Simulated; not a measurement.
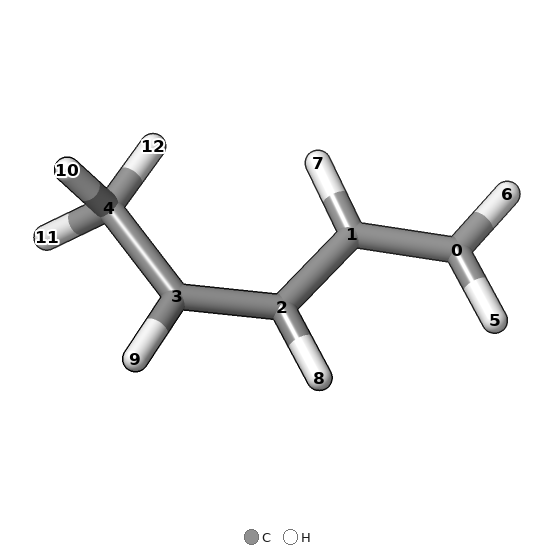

Starting geometry of the run. Atoms are numbered from 0, in the order of the input.

Input:

```yaml
crystal:
  periodic: [false, false, false]
  atoms:
    - {symbol: C, position_ang: [-0.087783, 1.091260, -2.223719]}
    - {symbol: C, position_ang: [0.190380, 0.487686, -1.067891]}
    - {symbol: C, position_ang: [-0.810445, 0.158554, -0.074649]}
    - {symbol: C, position_ang: [-0.601009, -0.442824, 1.101349]}
    - {symbol: C, position_ang: [0.696987, -0.910360, 1.660518]}
    - {symbol: H, position_ang: [-1.103902, 1.372101, -2.482259]}
    - {symbol: H, position_ang: [0.686426, 1.322890, -2.944785]}
    - {symbol: H, position_ang: [1.222361, 0.225935, -0.853023]}
    - {symbol: H, position_ang: [-1.830637, 0.436872, -0.328899]}
    - {symbol: H, position_ang: [-1.469257, -0.616186, 1.732590]}
    - {symbol: H, position_ang: [0.660930, -1.984199, 1.870829]}
    - {symbol: H, position_ang: [0.905772, -0.415091, 2.614451]}
    - {symbol: H, position_ang: [1.540175, -0.726647, 0.995500]}
basis:
  gaussian: {orbitals: "6-31G*"}
hamiltonian: {xc: {name: revPBE}}
md: {timestep: 1 fs, n_steps: 30, ensemble: nve, temperature: 1000, initial_velocities: maxwell_boltzmann, seed: 952}
```

It was started with:

```sh
dft run in.yaml --threads 4 --pin off --events-out ev --progress --plain --max-ram 10444MiB
```

Result (its end):

```
mean field -5312.06993429 eV, -195.2149694347 hartree, gradient 2.4e-5 eV, S^2 0.000000; 0 other end points of the search recorded, 0 dependent functions left out
the calculation of the forces begins
reference -5312.06996416 eV, -195.2149705325 hartree; 19, 19 occupied and 72, 72 virtual orbitals, 1179 factors
1179 factors; their error is unknown
mean field -5312.06993429 eV, -195.2149694347 hartree, gradient 2.4e-5 eV, S^2 0.000000; 1 other end points of the search recorded, 0 dependent functions left out
the calculation of the forces begins
reference -5312.06996416 eV, -195.2149705325 hartree; 19, 19 occupied and 72, 72 virtual orbitals, 1179 factors
md step    30: t =    30.00 fs  T =   458.9 K  F+E_penalty+E_count = -5312.06993429 eV  E_kin = 0.652453 eV  conserved = -5311.41748146 eV  (52 SCF iters)
Total energy: -5312.06996416 eV, -195.2149705325 hartree
Atom 0 at    -0.106482     0.995910    -2.240185 Å, force    -0.537197    -0.209805     1.341520 eV/Å
Atom 1 at     0.230380     0.618373    -0.956698 Å, force     0.498453    -0.195953    -2.528815 eV/Å
Atom 2 at    -0.790436     0.176010    -0.059838 Å, force     2.430078     0.223646     0.892911 eV/Å
Atom 3 at    -0.613861    -0.457753     1.113709 Å, force    -4.249026     0.060771     0.286212 eV/Å
Atom 4 at     0.676424    -0.951963     1.572609 Å, force     1.231000     0.536676     0.749840 eV/Å
Atom 5 at    -1.158584     1.125127    -2.573602 Å, force     0.422582    -0.144306     0.231084 eV/Å
Atom 6 at     0.646868     1.120522    -2.982422 Å, force     0.757644     0.439660    -0.774070 eV/Å
Atom 7 at     1.315482     0.491322    -0.751331 Å, force    -0.523672     0.069673     0.089880 eV/Å
Atom 8 at    -1.719507     0.529132    -0.302155 Å, force    -2.897766     0.797572    -0.732886 eV/Å
Atom 9 at    -1.731301    -0.500787     1.625039 Å, force     3.099738    -0.630302    -0.230776 eV/Å
Atom 10 at     0.718195    -1.950624     1.989726 Å, force    -0.206385    -0.868634    -0.095145 eV/Å
Atom 11 at     0.999050    -0.330546     2.420822 Å, force     0.310794     0.264202     0.291804 eV/Å
Atom 12 at     1.447585    -0.823914     0.773311 Å, force    -0.336243    -0.343200     0.478440 eV/Å
Dipole moment:     0.065174    -0.037871     0.065292 e Å
```

The calculation finished and met its thresholds.

Run time: the run behind this (13 atoms in its input) took 25 s of wall time on 4 threads of Arm Neoverse V2. The host was shared, so the time is rough. The program was a development build.
